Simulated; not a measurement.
# Amorphous 71TiO₂–29Li₂O (mol %): pair distribution functions

Amorphous 71TiO₂–29Li₂O (mol %) at 3.25 g/cm³. 114 atoms were held at 4000 K as a melt, then quenched to 300 K at 30 K/ps, with the pair potential of Pedone and co-workers (2006); the structure is a snapshot at 300 K. g(r) compares the number of pairs at each distance with that of a uniform spread of atoms; distances are smeared by 0.09 Å.

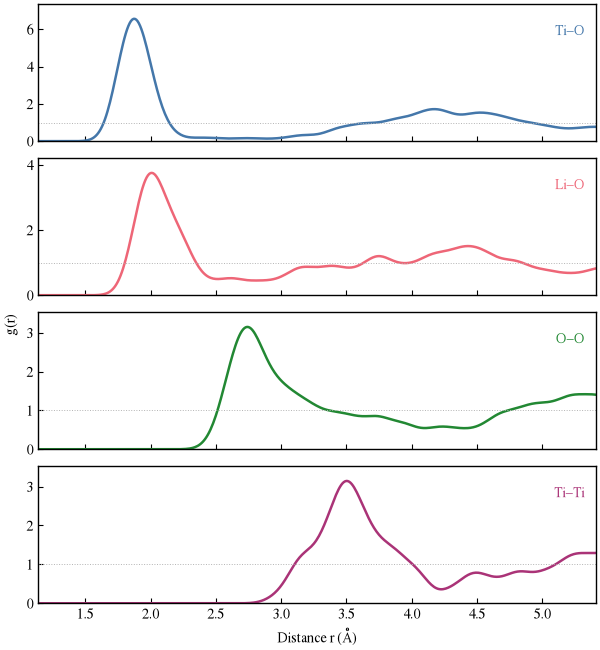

g(r) of Ti–O peaks at 1.9 Å. Counted to 2.3 Å, a Ti atom has 4.9 O neighbours on average, and 0.1 Å more makes that 5.0. g(r) of Li–O peaks at 2.0 Å. Counted to 2.5 Å, a Li atom has 4.3 O neighbours on average, and 0.1 Å less or more makes that 4.0 or 4.5. The curves end at 5.4 Å, half the width of the periodic box.

Values given without a source come from calculations.

The run (SCF and DOS, PBE, Li22Ti27O65, 114 atoms, k-mesh 1×1×1, cutoff 420 eV) took 11 s on 8 threads of Intel Xeon 6975P-C (Granite Rapids), shared host.
